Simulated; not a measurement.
Run report: TaPtSi, geometry relaxation (part 1 of 3)

System: TaPtSi (12 atoms in the cell).
Method: DFT PBE, scalar-relativistic, plane waves, PAW.

The structure was made by a generator, so it may or may not be a known phase. The run did not end well.

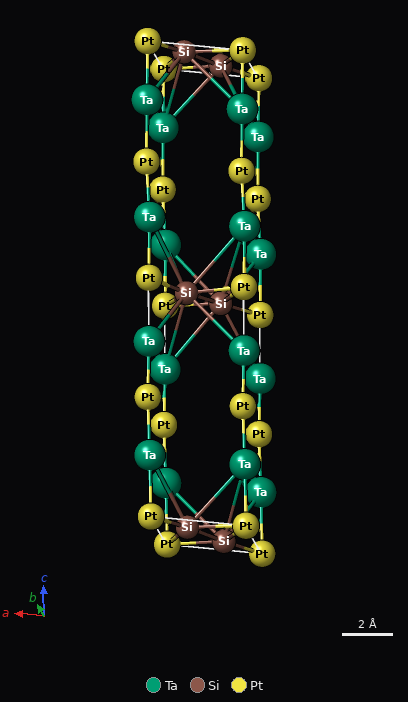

**Figure 1.** The structure as given in the input (ball-and-stick view of the cell of the calculation, set on other vectors, seen at an oblique angle). An atom can appear more than once, as a periodic image.

## Input
```yaml
crystal:
  lattice:
    - [4.1615185981, -0.0044135937, -0.013724143]
    - [-2.0845815833, 3.5332866477, 0.0279833055]
    - [-0.0665209701, 0.1182121169, 20.0088577862]
  atoms:
    - { symbol: Ta, position: [-0.0034467182, 0.0049173324, 0.3675746423] }
    - { symbol: Ta, position: [-0.0022680399, 0.0207538443, 0.8749517244] }
    - { symbol: Ta, position: [-0.0038240464, 0.0067822183, 0.1281369228] }
    - { symbol: Ta, position: [-0.0186752363, -0.0030525349, 0.628944409] }
    - { symbol: Si, position: [0.3381367905, 0.656732605, 0.0004330447] }
    - { symbol: Si, position: [0.3590354469, 0.6559260528, 0.5014841869] }
    - { symbol: Si, position: [0.6624003737, 0.3356671038, 0.0029426676] }
    - { symbol: Si, position: [0.6581218366, 0.3174878761, 0.4967821942] }
    - { symbol: Pt, position: [-0.0148888101, 1.0128191725, -0.0015827914] }
    - { symbol: Pt, position: [-0.0040456466, 0.9821136401, 0.5026493796] }
    - { symbol: Pt, position: [0.0155072262, 0.0099975755, 0.251077378] }
    - { symbol: Pt, position: [0.0139468236, -0.0001448858, 0.7466062418] }
basis:
  ecutwfc: 420
kpoints:
  mp_grid: { grid: [6, 6, 1] }
hamiltonian:
  xc: pbe
scf:
  occupations: { method: gaussian, width: 0.2 }
  lower_state_search: "off"
output:
  forces: true
  stress: true
  eigenvalues: true
relax:
  adjacent_minimum: "off"
  f_tol: 0.025
  max_steps: 60
  cell: { stress_tol: 0.25 }
```

Run as:
```bash
dft run input.yaml --threads 1 --pin off --max-ram 2560MiB --backend cpu --events-out ev --progress --plain --runs-dir out
```

## Output
```
Engine: dft, aarch64-unknown-linux-gnu
Pseudopotentials: kind: paw
Pseudopotential: Ta, paw, valence charge 13, recommended cutoff 420 eV (normal), Ta.paw
Pseudopotential: Si, paw, valence charge 4, recommended cutoff 420 eV (normal), Si.paw
Pseudopotential: Pt, paw, valence charge 18, recommended cutoff 420 eV (normal), Pt.paw
Functional definition: PBE
  parameter kappa = 0.804
  parameter beta = 0.06672455060314922
  exchange = pbe_x(kappa = kappa, mu = beta*pi^2/3)
  correlation = pbe_c(beta = beta)
Crystal: 12 atoms, lattice volume = 294.009 Å³
Basis set: ecut = 420 eV, 5673 PW (Γ), exchange–correlation on 60×60×270 points (8 copies of the dense FFT grid, shifted against one another)
Bands: 84, of which v1, the nominal top of the filled ones, is band 70 counted from 1 (69 counted from 0)
Symmetry: 1 space group operations
Space group: P1 (ITA 1), of the structure as read, at distance tolerance 6.6e-5 Å
k-points: 20 of 36 (time reversal used)
Non-local potential: Ta, projectors of the file, l = 0: 3, l = 1: 2, l = 2: 2, l = 3: 1
Non-local potential: Si, projectors of the file, l = 0: 2, l = 1: 2, l = 2: 2
Non-local potential: Pt, projectors of the file, l = 0: 3, l = 1: 2, l = 2: 2, l = 3: 1
PAW form: soft (Blöchl's): semilocal exchange-correlation on the pseudo side does not see the compensation charge
PAW one-centre angular grid: Ta, 590 points (default); XC on 64 Gauss nodes
PAW one-centre angular grid: Si, 110 points (default); XC on 64 Gauss nodes
PAW one-centre angular grid: Pt, 590 points (default); XC on 64 Gauss nodes
Initial density: superposition of atomic densities (neutral atoms: chi_scale 0, normalization atom), corrected by the library's trained network
Initial wavefunctions: pseudopotential atomic-orbital guess
Functional: x = pbe(κ = 0.804, μ = 0.2195149727645171), c = pbe(β = 0.06672455060314922)
SCF iter   1: F=—  HF=-92344.494142 eV  |F-HF|=—  |Δ(HF+E_count)|=         —  Δρ=1.29e-2  dr2=6.01e0  ethr=1.77e-3  ⟨swp⟩=5.7  Hψ=6128  notcnv=0
preconditioner: auto → Kerker (q_TF=auto, 2.411 Å⁻¹)  [metal: Δε(μ)=0.045 eV  Ē_g=5.348 eV  σ=0.200 eV  W_gap=0.13  n_scr=80 (ndim 8)  ℏωp=18.9 eV  f_vac=0.001  D(μ)=16.18/eV (n_scr^D=152)]
SCF iter   2: F=—  HF=-92344.373816 eV  |F-HF|=—  |Δ(HF+E_count)|=   1.20e-1  Δρ=5.57e-3  dr2=1.47e0  ethr=1.77e-3  ⟨swp⟩=1.0  Hψ=1940  notcnv=0
SCF iter   3: F=—  HF=-92344.343724 eV  |F-HF|=—  |Δ(HF+E_count)|=   3.01e-2  Δρ=1.30e-3  dr2=3.29e-2  ethr=1.05e-3  ⟨swp⟩=1.0  Hψ=1665  notcnv=0
SCF iter   4: F=—  HF=-92344.343098 eV  |F-HF|=—  |Δ(HF+E_count)|=   6.26e-4  Δρ=4.25e-4  dr2=4.49e-3  ethr=2.35e-5  ⟨swp⟩=1.9  Hψ=1735  notcnv=0
SCF iter   5: F=—  HF=-92344.343034 eV  |F-HF|=—  |Δ(HF+E_count)|=   6.39e-5  Δρ=1.56e-4  dr2=2.06e-4  ethr=3.21e-6  ⟨swp⟩=1.9  Hψ=1786  notcnv=0
SCF iter   6: F=—  HF=-92344.343041 eV  |F-HF|=—  |Δ(HF+E_count)|=   7.18e-6  Δρ=5.38e-5  dr2=2.75e-5  ethr=1.47e-7  ⟨swp⟩=2.0  Hψ=2300  notcnv=0
SCF iter   7: F=—  HF=-92344.343291 eV  |F-HF|=—  |Δ(HF+E_count)|=   2.50e-4  Δρ=2.13e-5  dr2=6.10e-6  ethr=1.96e-8  ⟨swp⟩=2.0  Hψ=2131  notcnv=0
SCF iter   8: F=—  HF=-92344.343291 eV  |F-HF|=—  |Δ(HF+E_count)|=   1.98e-7  Δρ=6.90e-6  dr2=8.86e-7  ethr=4.36e-9  ⟨swp⟩=2.0  Hψ=2043  notcnv=0
SCF iter   9: F=-92344.343291 eV  HF=-92344.343291 eV  |F-HF|=1.94e-8  |Δ(HF+E_count)|=   2.70e-8  Δρ=2.60e-6  dr2=5.95e-8  ethr=7.14e-11  ⟨swp⟩=8.2  Hψ=6900  notcnv=0
SCF 1 converged in 9 iterations: F = -92344.343291 eV  dr2 = 5.95e-8
  greatest PAW one-centre occupation: 1.000 electrons in one spin orbital (limit 2), on the Pt atom at site 8 (counted from 0), in its partial waves of l = 0
relax step   1: F+E_penalty+E_count = -92344.34329129 eV  Δ(F+E_penalty+E_count) = +0.000e0 eV  max|allowed force component| = 2.248e0 eV/Å  Δτ_max = 0.0000 Å  P = +3.414 GPa  Ω = 294.009 Å³  (9 SCF iters, dr2 threshold 1.00e-7 eV, accepted)
Crystal: 12 atoms, lattice volume = 300.874 Å³
Basis set: ecut = 420 eV, 5805 PW (Γ), exchange–correlation on 60×60×270 points (8 copies of the dense FFT grid, shifted against one another)
Initial density: handed on by an earlier stage of this run
Initial wavefunctions: those handed on with the density
SCF iter   1: F=—  HF=-92345.813022 eV  |F-HF|=—  |Δ(HF+E_count)|=         —  Δρ=2.13e-2  dr2=2.11e1  ethr=3.10e-3  ⟨swp⟩=8.3  Hψ=6658  notcnv=0
preconditioner: auto → Kerker (q_TF=auto, 2.402 Å⁻¹)  [metal: Δε(μ)=0.007 eV  Ē_g=5.120 eV  σ=0.200 eV  W_gap=0.02  n_scr=80 (ndim 8)  ℏωp=18.7 eV  f_vac=0.000  D(μ)=15.33/eV (n_scr^D=120)]
SCF iter   2: F=—  HF=-92345.460290 eV  |F-HF|=—  |Δ(HF+E_count)|=   3.53e-1  Δρ=1.05e-2  dr2=4.71e0  ethr=3.10e-3  ⟨swp⟩=1.1  Hψ=1942  notcnv=0
SCF iter   3: F=—  HF=-92345.330798 eV  |F-HF|=—  |Δ(HF+E_count)|=   1.29e-1  Δρ=1.74e-3  dr2=1.50e-1  ethr=3.10e-3  ⟨swp⟩=1.0  Hψ=1659  notcnv=0
SCF iter   4: F=—  HF=-92345.328373 eV  |F-HF|=—  |Δ(HF+E_count)|=   2.43e-3  Δρ=7.39e-4  dr2=1.08e-2  ethr=1.07e-4  ⟨swp⟩=1.0  Hψ=1940  notcnv=0  defer=11
SCF iter   5: F=—  HF=-92345.328200 eV  |F-HF|=—  |Δ(HF+E_count)|=   1.73e-4  Δρ=3.16e-4  dr2=1.89e-3  ethr=7.73e-6  ⟨swp⟩=1.9  Hψ=1753  notcnv=0  defer=11
SCF iter   6: F=—  HF=-92345.328196 eV  |F-HF|=—  |Δ(HF+E_count)|=   4.04e-6  Δρ=1.24e-4  dr2=7.55e-4  ethr=1.35e-6  ⟨swp⟩=2.0  Hψ=1847  notcnv=0  defer=11
SCF iter   7: F=—  HF=-92345.328450 eV  |F-HF|=—  |Δ(HF+E_count)|=   2.54e-4  Δρ=5.55e-5  dr2=5.58e-5  ethr=5.40e-7  ⟨swp⟩=1.0  Hψ=1660  notcnv=0  defer=11
SCF iter   8: F=—  HF=-92345.328451 eV  |F-HF|=—  |Δ(HF+E_count)|=   1.02e-6  Δρ=1.79e-5  dr2=8.45e-6  ethr=3.99e-8  ⟨swp⟩=2.0  Hψ=2073  notcnv=0  defer=11
SCF iter   9: F=-92345.328451 eV  HF=-92345.328451 eV  |F-HF|=2.18e-7  |Δ(HF+E_count)|=   3.33e-8  Δρ=5.75e-6  dr2=3.37e-7  ethr=8.57e-10  ⟨swp⟩=8.6  Hψ=7126  notcnv=0
SCF 2 converged in 9 iterations: F = -92345.328451 eV  dr2 = 3.37e-7
[... from here on the iterations of each SCF are left out, up to the last one ...]
relax step   2: F+E_penalty+E_count = -92345.32845059 eV  Δ(F+E_penalty+E_count) = -9.852e-1 eV  max|allowed force component| = 1.759e0 eV/Å  Δτ_max = 0.1938 Å  P = -0.307 GPa  Ω = 300.874 Å³  energy of the carried Pulay correction = -1.722e-3 eV  (9 SCF iters, dr2 threshold 1.20e-6 eV, accepted)
Crystal: 12 atoms, lattice volume = 301.051 Å³
Basis set: ecut = 420 eV, 5797 PW (Γ), exchange–correlation on 60×60×270 points (8 copies of the dense FFT grid, shifted against one another)
preconditioner: auto → Kerker (q_TF=auto, 2.401 Å⁻¹)  [metal: Δε(μ)=0.014 eV  Ē_g=5.059 eV  σ=0.200 eV  W_gap=0.04  n_scr=80 (ndim 8)  ℏωp=18.7 eV  f_vac=0.000  D(μ)=15.15/eV (n_scr^D=116)]
SCF 3 converged in 9 iterations: F = -92346.362340 eV  dr2 = 2.79e-7
relax step   3: F+E_penalty+E_count = -92346.36233990 eV  Δ(F+E_penalty+E_count) = -1.034e0 eV  max|allowed force component| = 2.635e0 eV/Å  Δτ_max = 0.1905 Å  P = -1.811 GPa  Ω = 301.051 Å³  energy of the carried Pulay correction = -1.765e-3 eV  (9 SCF iters, dr2 threshold 1.20e-6 eV, accepted)
Crystal: 12 atoms, lattice volume = 297.952 Å³
Basis set: ecut = 420 eV, 5753 PW (Γ), exchange–correlation on 60×60×270 points (8 copies of the dense FFT grid, shifted against one another)
preconditioner: auto → Kerker (q_TF=auto, 2.406 Å⁻¹)  [metal: Δε(μ)=0.009 eV  Ē_g=5.025 eV  σ=0.200 eV  W_gap=0.02  n_scr=80 (ndim 8)  ℏωp=18.8 eV  f_vac=0.000  D(μ)=16.60/eV (n_scr^D=158)]
SCF 4 converged in 9 iterations: F = -92347.710854 eV  dr2 = 1.61e-7
relax step   4: F+E_penalty+E_count = -92347.71085413 eV  Δ(F+E_penalty+E_count) = -1.349e0 eV  max|allowed force component| = 3.026e0 eV/Å  Δτ_max = 0.1966 Å  P = -2.701 GPa  Ω = 297.952 Å³  energy of the carried Pulay correction = -9.937e-4 eV  (9 SCF iters, dr2 threshold 1.20e-6 eV, accepted)
Crystal: 12 atoms, lattice volume = 291.761 Å³
Basis set: ecut = 420 eV, 5647 PW (Γ), exchange–correlation on 60×60×270 points (8 copies of the dense FFT grid, shifted against one another)
preconditioner: auto → Kerker (q_TF=auto, 2.414 Å⁻¹)  [metal: Δε(μ)=0.006 eV  Ē_g=5.002 eV  σ=0.200 eV  W_gap=0.02  n_scr=78 (ndim 8)  ℏωp=19.0 eV  f_vac=0.000  D(μ)=16.56/eV (n_scr^D=160)]
SCF 5 converged in 8 iterations: F = -92349.626975 eV  dr2 = 1.17e-6
relax step   5: F+E_penalty+E_count = -92349.62697487 eV  Δ(F+E_penalty+E_count) = -1.916e0 eV  max|allowed force component| = 3.394e0 eV/Å  Δτ_max = 0.1924 Å  P = -3.807 GPa  Ω = 291.761 Å³  energy of the carried Pulay correction = +5.727e-4 eV  (8 SCF iters, dr2 threshold 1.20e-6 eV, accepted)
Crystal: 12 atoms, lattice volume = 282.863 Å³
Basis set: ecut = 420 eV, 5491 PW (Γ), exchange–correlation on 60×60×270 points (8 copies of the dense FFT grid, shifted against one another)
preconditioner: auto → Kerker (q_TF=auto, 2.427 Å⁻¹)  [metal: Δε(μ)=0.014 eV  Ē_g=5.023 eV  σ=0.200 eV  W_gap=0.04  n_scr=76 (ndim 8)  ℏωp=19.2 eV  f_vac=0.000  D(μ)=15.32/eV (n_scr^D=138)]
SCF 6 converged in 8 iterations: F = -92351.685400 eV  dr2 = 5.15e-7
relax step   6: F+E_penalty+E_count = -92351.68540003 eV  Δ(F+E_penalty+E_count) = -2.058e0 eV  max|allowed force component| = 3.809e0 eV/Å  Δτ_max = 0.1931 Å  P = -4.833 GPa  Ω = 282.863 Å³  energy of the carried Pulay correction = +2.883e-3 eV  (8 SCF iters, dr2 threshold 1.20e-6 eV, accepted)
Crystal: 12 atoms, lattice volume = 272.709 Å³
Basis set: ecut = 420 eV, 5339 PW (Γ), exchange–correlation on 60×60×270 points (8 copies of the dense FFT grid, shifted against one another)
preconditioner: auto → Kerker (q_TF=auto, 2.441 Å⁻¹)  [metal: Δε(μ)=0.008 eV  Ē_g=5.096 eV  σ=0.200 eV  W_gap=0.02  n_scr=76 (ndim 8)  ℏωp=19.6 eV  f_vac=0.001  D(μ)=13.67/eV (n_scr^D=108)]
SCF 7 converged in 8 iterations: F = -92353.715987 eV  dr2 = 9.93e-7
relax step   7: F+E_penalty+E_count = -92353.71598738 eV  Δ(F+E_penalty+E_count) = -2.031e0 eV  max|allowed force component| = 4.041e0 eV/Å  Δτ_max = 0.1927 Å  P = -5.273 GPa  Ω = 272.709 Å³  energy of the carried Pulay correction = +5.608e-3 eV  (8 SCF iters, dr2 threshold 1.20e-6 eV, accepted)
Crystal: 12 atoms, lattice volume = 263.459 Å³
Basis set: ecut = 420 eV, 5159 PW (Γ), exchange–correlation on 60×60×270 points (8 copies of the dense FFT grid, shifted against one another)
preconditioner: auto → Kerker (q_TF=auto, 2.455 Å⁻¹)  [metal: Δε(μ)=0.044 eV  Ē_g=5.169 eV  σ=0.200 eV  W_gap=0.12  n_scr=76 (ndim 8)  ℏωp=19.9 eV  f_vac=0.002  D(μ)=12.38/eV (n_scr^D=98)]
SCF 8 converged in 9 iterations: F = -92355.595758 eV  dr2 = 2.35e-7
relax step   8: F+E_penalty+E_count = -92355.59575823 eV  Δ(F+E_penalty+E_count) = -1.880e0 eV  max|allowed force component| = 4.627e0 eV/Å  Δτ_max = 0.1950 Å  P = -5.118 GPa  Ω = 263.459 Å³  energy of the carried Pulay correction = +8.177e-3 eV  (9 SCF iters, dr2 threshold 1.20e-6 eV, accepted)
Crystal: 12 atoms, lattice volume = 246.404 Å³
Basis set: ecut = 420 eV, 4865 PW (Γ), exchange–correlation on 60×60×270 points (8 copies of the dense FFT grid, shifted against one another)
preconditioner: auto → Kerker (q_TF=auto, 2.483 Å⁻¹)  [metal: Δε(μ)=0.010 eV  Ē_g=5.374 eV  σ=0.200 eV  W_gap=0.03  n_scr=72 (ndim 8)  ℏωp=20.6 eV  f_vac=0.001  D(μ)=11.85/eV (n_scr^D=96)]
SCF 9 converged in 9 iterations: F = -92358.199419 eV  dr2 = 1.62e-7
relax step   9: F+E_penalty+E_count = -92358.19941864 eV  Δ(F+E_penalty+E_count) = -2.604e0 eV  max|allowed force component| = 3.812e0 eV/Å  Δτ_max = 0.1959 Å  P = -1.876 GPa  Ω = 246.404 Å³  energy of the carried Pulay correction = +1.315e-2 eV  (9 SCF iters, dr2 threshold 1.20e-6 eV, accepted)
Crystal: 12 atoms, lattice volume = 234.836 Å³
Basis set: ecut = 420 eV, 4649 PW (Γ), exchange–correlation on 60×60×270 points (8 copies of the dense FFT grid, shifted against one another)
preconditioner: auto → Kerker (q_TF=auto, 2.503 Å⁻¹)  [metal: Δε(μ)=0.030 eV  Ē_g=5.601 eV  σ=0.200 eV  W_gap=0.08  n_scr=70 (ndim 8)  ℏωp=21.1 eV  f_vac=0.002  D(μ)=11.23/eV (n_scr^D=94)]
SCF 10 converged in 8 iterations: F = -92359.924123 eV  dr2 = 1.17e-6
relax step  10: F+E_penalty+E_count = -92359.92412301 eV  Δ(F+E_penalty+E_count) = -1.725e0 eV  max|allowed force component| = 2.477e0 eV/Å  Δτ_max = 0.1946 Å  P = +0.773 GPa  Ω = 234.836 Å³  energy of the carried Pulay correction = +1.670e-2 eV  (8 SCF iters, dr2 threshold 1.20e-6 eV, accepted)
Crystal: 12 atoms, lattice volume = 230.423 Å³
Basis set: ecut = 420 eV, 4565 PW (Γ), exchange–correlation on 60×60×270 points (8 copies of the dense FFT grid, shifted against one another)
preconditioner: auto → Kerker (q_TF=auto, 2.511 Å⁻¹)  [metal: Δε(μ)=0.016 eV  Ē_g=5.720 eV  σ=0.200 eV  W_gap=0.05  n_scr=70 (ndim 8)  ℏωp=21.3 eV  f_vac=0.001  D(μ)=11.43/eV (n_scr^D=94)]
SCF 11 converged in 8 iterations: F = -92361.182269 eV  dr2 = 5.85e-7
```

Cost: the PBE cell relaxation behind this (12 atoms in its input) was stopped at its time limit after 9.7 min of wall time on one thread of Arm Neoverse V2, with a peak memory of 0.79 GiB. The host was shared with other jobs. The program was a development build.
